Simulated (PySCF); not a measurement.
**C3H3BN2 (SMILES CB(C#N)C#N) at 6 levels**

Aim: a comparison of 6 runs (BHLYP/def2-SVP, M06-L/def2-SVP, PBE0/def2-SVP, TPSS/def2-SVP, revPBE/def2-SVP, wB97X/def2-SVP) of C3H3BN2. 

The calculation is run with PySCF 2.14.0.

1 further run of the same task is left out (set aside as unsound or not needed).

## 1. The molecule

C3H3BN2: 9 atoms, total charge 0, spin state singlet. As SMILES, `CB(C#N)C#N`. The C1–H8 distance was set to 1.635 Å, away from the relaxed value. At this shape a bond of the SMILES string is far longer than usual.

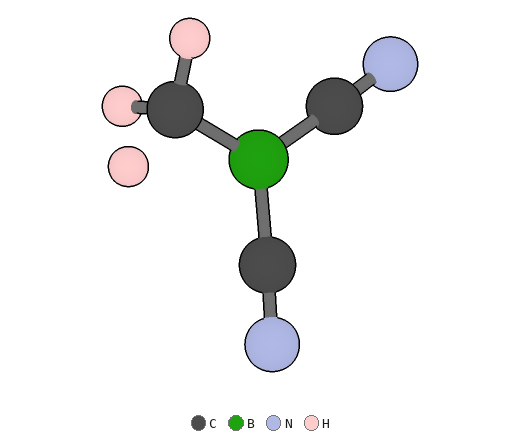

Viewed from a chosen angle; carbon dark grey, boron green, nitrogen light blue, hydrogen pink.

## 2. A single-point energy at BHLYP/def2-SVP (run 1)

The input, run.py:

```python
from pyscf import gto, dft

molecule = gto.M(
    atom='''
C       -0.649357      -0.110688       0.880747
B       -0.093857       0.628612      -0.355453
C        0.572643      -0.128788      -1.508553
N        1.072043      -0.728288      -2.356753
C       -0.233157       2.146512      -0.510953
N       -0.350157       3.289912      -0.595053
H       -1.689257      -0.373488       0.625747
H        0.116700      -1.521300       1.194100
H       -0.700057       0.513012       1.773547
''',
    max_memory=1860,
    charge=0,
    spin=0,
    basis='def2-svp',
    verbose=3,
)

mf = dft.RKS(molecule, xc='bhandhlyp')
mf.grids.level = 5
mf.conv_tol = 1e-10
mf.kernel()
if not mf.converged:
    mf = mf.newton().run(mf.mo_coeff, mf.mo_occ)

etot = mf.e_tot
print('Final energy', etot)
```

Launch:

```console
$ OMP_NUM_THREADS=1 python run.py
```

Log:

```text
converged SCF energy = -250.044176963229
Final energy -250.04417696322932
```

Run time: 27 s. Hardware: 1 thread of Intel Xeon at 2.70GHz, shared host; peak memory 0.51 GiB.

## 3. The energy at M06-L/def2-SVP (run 2)

The input, job.py:

```python
from pyscf import gto, dft

mol = gto.M(
    atom='''
C     -0.649357    -0.110688     0.880747
B     -0.093857     0.628612    -0.355453
C      0.572643    -0.128788    -1.508553
N      1.072043    -0.728288    -2.356753
C     -0.233157     2.146512    -0.510953
N     -0.350157     3.289912    -0.595053
H     -1.689257    -0.373488     0.625747
H      0.116700    -1.521300     1.194100
H     -0.700057     0.513012     1.773547
''',
    basis='def2-svp',
    max_memory=1860,
    verbose=4,
)

ks = dft.RKS(mol)
ks.xc = 'm06-l'
ks.conv_tol = 1e-10
ks.grids.level = 5
ks.kernel()
if not ks.converged:
    ks = ks.newton().run(ks.mo_coeff, ks.mo_occ)

e_final = ks.e_tot
print(f'total energy: {e_final:.8f} hartree')
```

Launch:

```console
$ OMP_NUM_THREADS=1 python job.py
```

Log:

```text
PySCF version 2.14.0

[... 81 lines left out ...]
converged SCF energy = -250.169693612535
total energy: -250.16969361 hartree
```

Wall time 48 s (1 thread of Intel Xeon at 2.70GHz, shared host); peak memory 0.56 GiB.

Runs 3 to 4 aren't shown in full; the table further down has their settings and results.

## 4. A single-point energy at revPBE/def2-SVP (run 5)

The input, run.py:

```python
from pyscf import gto, dft

mol = gto.M(
    atom='''
C   -0.649357  -0.110688   0.880747
B   -0.093857   0.628612  -0.355453
C    0.572643  -0.128788  -1.508553
N    1.072043  -0.728288  -2.356753
C   -0.233157   2.146512  -0.510953
N   -0.350157   3.289912  -0.595053
H   -1.689257  -0.373488   0.625747
H    0.116700  -1.521300   1.194100
H   -0.700057   0.513012   1.773547
''',
    verbose=3,
    basis='def2-svp',
    spin=0,
    charge=0,
    max_memory=1860,
)

calc0 = dft.RKS(mol)
calc0.xc = 'revpbe'
calc0.grids.level = 5
calc0.conv_tol = 1e-10
calc0.kernel()
if not calc0.converged:
    calc0 = calc0.newton().run(calc0.mo_coeff, calc0.mo_occ)

e_tot = calc0.e_tot
print(f'total energy: {e_tot:.8f} hartree')
```

Launch:

```console
$ OMP_NUM_THREADS=1 python run.py
```

Log:

```text
converged SCF energy = -250.139846352091
total energy: -250.13984635 hartree
```

Run time: 27 s. Hardware: 1 thread of Intel Xeon at 2.70GHz, shared host; peak memory 0.51 GiB.

## 5. A single-point energy at wB97X/def2-SVP (run 6)

The input, input.py:

```python
from pyscf import gto, dft

mol = gto.Mole()
mol.atom = '''
C     -0.649357    -0.110688     0.880747
B     -0.093857     0.628612    -0.355453
C      0.572643    -0.128788    -1.508553
N      1.072043    -0.728288    -2.356753
C     -0.233157     2.146512    -0.510953
N     -0.350157     3.289912    -0.595053
H     -1.689257    -0.373488     0.625747
H      0.116700    -1.521300     1.194100
H     -0.700057     0.513012     1.773547
'''
mol.verbose = 3
mol.charge = 0
mol.max_memory = 1860
mol.basis = 'def2-svp'
mol.build()

myscf = dft.RKS(mol)
myscf.xc = 'wb97x'
myscf.grids.level = 5
myscf.conv_tol = 1e-10
myscf.kernel()
if not myscf.converged:
    myscf = myscf.newton().run(myscf.mo_coeff, myscf.mo_occ)

e_final = myscf.e_tot
print('E = %.10f Eh' % e_final)
```

Launch:

```console
$ OMP_NUM_THREADS=1 python input.py
```

Log:

```text
converged SCF energy = -250.123091811796
E = -250.1230918118 Eh
```

It took 36 s on 1 thread of Intel Xeon at 2.70GHz, shared host; peak memory 0.51 GiB.

## 6. All runs side by side

| run | level | energy (Eh) | dipole moment (D) | HOMO energy (eV) | LUMO energy (eV) | wall time |
| --- | --- | --- | --- | --- | --- | --- |
| 1 | BHLYP/def2-SVP | -250.044177 | 3.47 | -11.03 | -2.72 | 27 s |
| 2 | M06-L/def2-SVP | -250.169694 | 3.50 | -8.90 | -4.29 | 48 s |
| 3 | PBE0/def2-SVP | -249.889636 | 3.47 | -9.91 | -3.75 | 25 s |
| 4 | TPSS/def2-SVP | -250.249316 | 3.30 | -8.68 | -4.47 | 57 s |
| 5 | revPBE/def2-SVP | -250.139846 | 3.33 | -8.52 | -4.47 | 27 s |
| 6 | wB97X/def2-SVP | -250.123092 | 3.45 | -12.32 | -1.54 | 36 s |

## 7. Outcome

| quantity | value |
| --- | --- |
| run 6: total energy | -250.12309 Eh |
| run 6: dipole moment | 3.45 D |
| run 6: HOMO energy | -12.32 eV |
| run 6: LUMO energy | -1.54 eV |
| run 6: HOMO–LUMO gap | 10.79 eV |

**Reading.** The dipole moment (its size) runs from 3.30 D (TPSS/def2-SVP) to 3.50 D (M06-L/def2-SVP). The HOMO–LUMO gap runs from 4.05 eV (revPBE/def2-SVP) to 10.79 eV (wB97X/def2-SVP). Totals of different functionals can't be ranked against each other. All runs together took 3.7 min, the longest 57 s.
